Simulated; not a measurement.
**What a change does: single-point calculation on W2F3**

System: W2F3 (10 atoms in the cell).
Method of run 1: DFT PBE, scalar-relativistic, plane waves, PAW, no spin polarisation.

The structure was made by swapping elements on the sites of another compound; it need not be a known phase. Text and figures count atoms from 1; the logs count them from 0 in places.

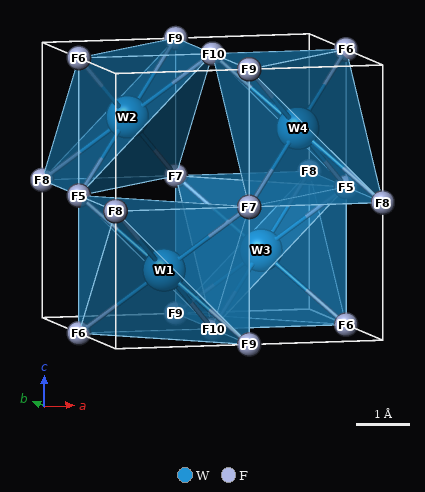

Figure 1. The structure as given in the input (polyhedral view of the cell of the calculation, seen slightly off an axis; polyhedra are completed across the faces of the cell; atoms are numbered from 1 in the order of the input).

## Input, run 1
```yaml
crystal:
  lattice:
    - [5.2719890952, 0.0, 0.0]
    - [0.0, 5.2719890952, 0.0]
    - [0.0, 0.0, 5.2719890952]
  atoms:
    - { symbol: W, position: [0.25, 0.25, 0.25] }
    - { symbol: W, position: [0.25, 0.75, 0.75] }
    - { symbol: W, position: [0.75, 0.75, 0.25] }
    - { symbol: W, position: [0.75, 0.25, 0.75] }
    - { symbol: F, position: [0.0, 0.5, 0.5] }
    - { symbol: F, position: [0.0, 0.5, 0.0] }
    - { symbol: F, position: [0.5, 0.0, 0.5] }
    - { symbol: F, position: [0.0, 0.0, 0.5] }
    - { symbol: F, position: [0.5, 0.0, 0.0] }
    - { symbol: F, position: [0.5, 0.5, 0.0] }
basis:
  ecutwfc: 420
kpoints:
  mp_grid: { grid: [4, 4, 4] }
hamiltonian:
  xc: pbe
scf:
  occupations: { method: gaussian, width: 0.1 }
  lower_state_search: "off"
output:
  forces: true
  stress: true
  eigenvalues: true
```

Command:
```bash
dft run input.yaml --threads 1 --pin off --max-ram 2560MiB --backend cpu --events-out ev --progress --plain --runs-dir out
```

Hardware: 1 thread of Intel Xeon @ 2.50GHz (Skylake/Cascade Lake), 192 GiB of memory available, shared host.

## Output, shortened to warnings, some set-up lines, iterations and results (run 1)
```
Basis set: ecut = 420 eV, 2897 PW (Γ), exchange–correlation on 72×72×72 points (8 copies of the dense FFT grid, shifted against one another)
Symmetry: 48 space group operations
k-points: 10 of 64
Initial density: superposition of atomic densities (neutral atoms: chi_scale 0, normalization atom), corrected by the library's trained network
[...]
SCF iter   1: F=—  HF=-46370.221403 eV  |F-HF|=—  |Δ(HF+E_count)|=         —  Δρ=1.92e-2  dr2=4.48e-1  ethr=1.77e-3  ⟨swp⟩=4.1  Hψ=2138  notcnv=0
SCF iter   2: F=—  HF=-46370.140178 eV  |F-HF|=—  |Δ(HF+E_count)|=   8.12e-2  Δρ=8.59e-3  dr2=9.42e-2  ethr=4.57e-4  ⟨swp⟩=1.7  Hψ=705  notcnv=0  defer=22
SCF iter   3: F=—  HF=-46370.122237 eV  |F-HF|=—  |Δ(HF+E_count)|=   1.79e-2  Δρ=2.33e-3  dr2=8.64e-3  ethr=9.62e-5  ⟨swp⟩=2.0  Hψ=657  notcnv=0  defer=22
SCF iter   4: F=—  HF=-46370.121052 eV  |F-HF|=—  |Δ(HF+E_count)|=   1.18e-3  Δρ=7.96e-4  dr2=1.39e-3  ethr=8.82e-6  ⟨swp⟩=2.4  Hψ=823  notcnv=0  defer=22
SCF iter   5: F=—  HF=-46370.120830 eV  |F-HF|=—  |Δ(HF+E_count)|=   2.22e-4  Δρ=2.97e-4  dr2=1.65e-4  ethr=1.42e-6  ⟨swp⟩=2.3  Hψ=713  notcnv=0  defer=22
SCF iter   6: F=—  HF=-46370.120800 eV  |F-HF|=—  |Δ(HF+E_count)|=   2.99e-5  Δρ=7.67e-5  dr2=9.50e-6  ethr=1.68e-7  ⟨swp⟩=2.5  Hψ=730  notcnv=0  defer=22
SCF iter   7: F=—  HF=-46370.121312 eV  |F-HF|=—  |Δ(HF+E_count)|=   5.12e-4  Δρ=1.44e-5  dr2=1.99e-7  ethr=9.70e-9  ⟨swp⟩=2.0  Hψ=854  notcnv=0  defer=22
SCF iter   8: F=-46370.121312 eV  HF=-46370.121312 eV  |F-HF|=1.45e-8  |Δ(HF+E_count)|=   3.53e-7  Δρ=3.08e-6  dr2=1.60e-8  ethr=1.02e-10  ⟨swp⟩=9.0  Hψ=2170  notcnv=0
SCF 1 converged in 8 iterations: F = -46370.121312 eV  dr2 = 1.60e-8
SCF converged after 8 iterations
Free energy (F): -46370.121312 eV
Harris-Foulkes:  -46370.121312 eV  (|F-HF|=1.45e-8)
Internal energy: -46370.063099 eV  (E = F + TS)
E sigma→0 (E₀):  -46370.092206 eV
Entropy (-TS):   -0.058213 eV (-5.821 meV/atom)
Fermi energy:    12.396092 eV
--- Per-component energies (eV) ---
  E_band       = -991.627047
  E_kinetic    = 3020.204997
  E_local      = -7299.444497  (includes V_loc(G=0)·N_el)
  E_nonlocal   = 456.942476
  E_hartree    = 2635.528332
  E_xc         = -1524.498208
  E_vxc        = -1539.807270  (∫ρ·V_xc dr)
  E_paw        = -35455.918104  (= ΣΔE_a)
  E_vpaw       = -900.598405  (= ΣTr[D̂ρ^β])
  E_aug_tail   = 0.012260  (compensation charges beyond the density's cutoff)
  E_ewald      = -8202.890354
  E_smearing   = -0.058213  (= −TS)
  E_closure    = -0.000000  (closes the sum)
  Σ components = -46370.121312   (vs F -46370.121312, Δ=0.00e0)
--- Forces (eV/Å), atoms counted from 1 ---
  atom   1  W      0.00000000     0.00000000     0.00000000
  atom   2  W      0.00000000    -0.00000000     0.00000000
  atom   3  W      0.00000000    -0.00000000     0.00000000
  atom   4  W      0.00000000    -0.00000000     0.00000000
  atom   5  F      0.00000000    -0.00000000    -0.00000000
  atom   6  F     -0.00000000     0.00000000    -0.00000000
  atom   7  F     -0.00000000    -0.00000000     0.00000000
  atom   8  F      0.00000000     0.00000000     0.00000000
  atom   9  F     -0.00000000    -0.00000000     0.00000000
  atom  10  F      0.00000000     0.00000000    -0.00000000
  max |Σ_I F_I| component: 1.01e-18 eV/Å
--- Stress (GPa, compression-positive) ---
      -12.662233       0.000000       0.000000
       -0.000000     -12.662233      -0.000000
       -0.000000       0.000000     -12.662233
  P = ⅓ Tr σ = -12.6622 GPa (-126.622 kbar)
```

The input of run 2 differs as follows (lines with − go, lines with + come):
```diff
+  populations: true
+magnetization:
+  spin_polarized: true
```

Predict how the results change.

With the same functional and potentials, run 2 lies 15.2 meV per atom lower. The pressure goes from −12.66 to −10.19 GPa. With spin allowed, the absolute moment of the cell comes to 4.30 μB. No starting moments were typed, and other magnetic orders weren't tried. Exchange favours parallel spins in the open shell, so the polarised state lies below the unpolarised one. The SCF takes 26 iterations against 8. On the same kind of shared host run 2 took about 4.4 times as long. The two runs start from different initial densities, which also moves the count.

## Output, shortened to warnings, some set-up lines, iterations and results (run 2)
```
Basis set: ecut = 420 eV, 2897 PW (Γ), exchange–correlation on 72×72×72 points (8 copies of the dense FFT grid, shifted against one another)
Symmetry: 48 space group operations
k-points: 10 of 64
Initial density: superposition of atomic densities (chi_scale 0.1, normalization cell, long waves kept (reshape's long-wave potential 0.01 eV rms))
[...]
SCF iter   1: F=—  HF=-46381.316329 eV  |F-HF|=—  |Δ(HF+E_count)|=         —  Δρ=9.44e-2 (↑9.44e-2 ↓9.44e-2)  dr2=5.20e1  dr2_m=0.00e0  M=0.000 μB ∫|m|=0.000 μB  β_m=0.30  …
SCF iter   2: F=—  HF=-46372.375680 eV  |F-HF|=—  |Δ(HF+E_count)|=    8.94e0  Δρ=3.73e-2 (↑3.73e-2 ↓3.73e-2)  dr2=9.19e0  dr2_m=0.00e0  M=0.000 μB ∫|m|=0.000 μB  β_m=0.37  …
SCF iter   3: F=—  HF=-46370.732125 eV  |F-HF|=—  |Δ(HF+E_count)|=    1.64e0  Δρ=2.07e-2 (↑2.07e-2 ↓2.07e-2)  dr2=2.51e0  dr2_m=0.00e0  M=0.000 μB ∫|m|=0.000 μB  β_m=0.64  …
SCF iter   4: F=—  HF=-46360.273094 eV  |F-HF|=—  |Δ(HF+E_count)|=    1.05e1  Δρ=9.43e-2 (↑9.43e-2 ↓9.40e-2)  dr2=1.45e0  dr2_m=1.09e1  M=15.369 μB ∫|m|=15.369 μB  …
SCF iter   5: F=—  HF=-46369.727294 eV  |F-HF|=—  |Δ(HF+E_count)|=         —  Δρ=3.22e-2 (↑2.48e-2 ↓3.22e-2)  dr2=1.21e0  dr2_m=3.07e-1  M=12.724 μB ∫|m|=12.748 μB  β_m=0.64  …
[... 17 lines ...]
SCF iter  23: F=—  HF=-46370.273226 eV  |F-HF|=—  |Δ(HF+E_count)|=   4.72e-5  Δρ=5.89e-5 (↑5.89e-5 ↓5.39e-5)  dr2=3.84e-6  dr2_m=2.80e-6  M=4.145 μB ∫|m|=4.285 μB  β_m=0.92  …
SCF iter  24: F=—  HF=-46370.273233 eV  |F-HF|=—  |Δ(HF+E_count)|=   6.31e-6  Δρ=1.46e-5 (↑1.41e-5 ↓1.46e-5)  dr2=2.62e-7  dr2_m=1.86e-7  M=4.162 μB ∫|m|=4.302 μB  β_m=0.96  …
SCF iter  25: F=-46370.273233 eV  HF=-46370.273233 eV  |F-HF|=8.34e-9  |Δ(HF+E_count)|=   3.72e-7  Δρ=2.96e-6 (↑2.96e-6 ↓2.03e-6)  dr2=2.45e-8  dr2_m=3.81e-9  M=4.159 μB …
SCF iter  26: F=-46370.273233 eV  HF=-46370.273233 eV  |F-HF|=7.28e-12  |Δ(HF+E_count)|=   1.91e-9  Δρ=4.11e-7 (↑4.11e-7 ↓3.87e-7)  dr2=6.95e-10  dr2_m=8.77e-11  M=4.159 μB …
SCF 1 converged in 26 iterations: F = -46370.273233 eV  dr2 = 6.95e-10
SCF converged after 26 iterations
Magnetization: 4.1585 μB (51.0793 up, 46.9207 down)
Absolute magnetization: 4.3027 μB (∫|ρ↑−ρ↓|, with the PAW one-centre terms)
Spin contamination: 0.0665 ħ² per cell (⟨S²⟩ above its minimum at these occupations)
Per-site moments (μB) at R_I (Å): [(0.6505792054819542, 0.9416707750142835), (0.6505792054819535, 0.9416707750142835), (0.6505792054819534, 0.9416707750142835), (0.6505792054819536, 0.9416707750142835), (0.009202375051100295, 0.9416707750142835), (0.00920237505110019, 0.9416707750142835), …
Free energy (F): -46370.273233 eV
Harris-Foulkes:  -46370.273233 eV  (|F-HF|=7.28e-12)
Internal energy: -46370.232295 eV  (E = F + TS)
E sigma→0 (E₀):  -46370.252764 eV
Entropy (-TS):   -0.040938 eV (-4.094 meV/atom)
Fermi energy:    12.492757 eV
--- Per-component energies (eV) ---
  E_band       = -991.393529
  E_kinetic    = 3021.752874
  E_local      = -7300.767105  (includes V_loc(G=0)·N_el)
  E_nonlocal   = 456.734247
  E_hartree    = 2636.345552
  E_xc         = -1525.542274
  E_vxc        = -1541.242262  (∫ρ·V_xc dr)
  E_paw        = -35455.877455  (= ΣΔE_a)
  E_vpaw       = -900.574970  (= ΣTr[D̂ρ^β])
  E_aug_tail   = 0.012219  (compensation charges beyond the density's cutoff)
  E_ewald      = -8202.890354
  E_smearing   = -0.040938  (= −TS)
  E_closure    = 0.000000  (closes the sum)
  Σ components = -46370.273233   (vs F -46370.273233, Δ=0.00e0)
--- Forces (eV/Å), atoms counted from 1 ---
  atom   1  W      0.00000000     0.00000000    -0.00000000
  atom   2  W      0.00000000     0.00000000    -0.00000000
  atom   3  W      0.00000000    -0.00000000     0.00000000
  atom   4  W      0.00000000     0.00000000     0.00000000
  atom   5  F      0.00000000     0.00000000     0.00000000
  atom   6  F     -0.00000000    -0.00000000     0.00000000
  atom   7  F     -0.00000000    -0.00000000    -0.00000000
  atom   8  F     -0.00000000     0.00000000    -0.00000000
  atom   9  F      0.00000000     0.00000000     0.00000000
  atom  10  F     -0.00000000    -0.00000000    -0.00000000
  max |Σ_I F_I| component: 1.16e-18 eV/Å
--- Stress (GPa, compression-positive) ---
      -10.192892      -0.000000       0.000000
       -0.000000     -10.192892       0.000000
        0.000000       0.000000     -10.192892
  P = ⅓ Tr σ = -10.1929 GPa (-101.929 kbar)
--- Löwdin populations: 10 sites ---
  site symbol       q [e]    m [muB]
     0      W     13.3015     1.0402
     1      W     13.3015     1.0402
     2      W     13.3015     1.0402
     3      W     13.3015     1.0402
[...]
```

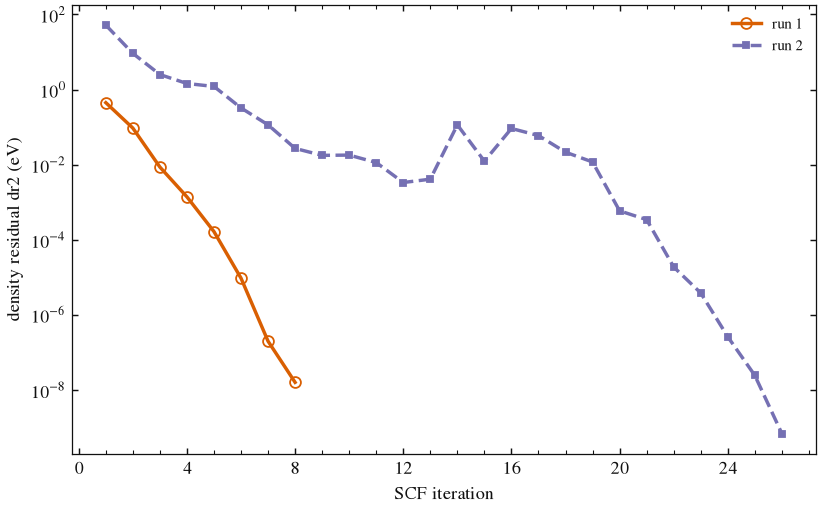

Figure 2. Convergence of the two runs: density residual dr2 against the SCF iteration. Run 1 takes 8 iterations in all, and run 2 takes 26.

## The two runs side by side

```tsv
quantity	run 1	run 2
outcome	converged	converged
free energy per atom (eV)	−4637.0121	−4637.0273
energy per atom, smearing taken to zero (eV)	−4637.0092	−4637.0253
gap on the mesh (eV)	0.00	0.00
pressure (GPa)	−12.66	−10.19
largest force (eV/Å)	0.000	0.000
SCF iterations	8	26
irreducible k-points	10	10
plane waves at Γ	2897	2897
net moment of the cell (μB)	–	4.16
absolute moment of the cell (μB)	–	4.30
wall time (shared host)	7.3 s	32 s
```

For both runs: Spin–orbit coupling is left out, which matters for W. For run 1: The cell is under a tension of 12.7 GPa at this level, so it is not at its equilibrium volume. For run 2: Warnings: spin is on but no starting moments are given. The cell is under a tension of 10.2 GPa at this level, so it is not at its equilibrium volume.
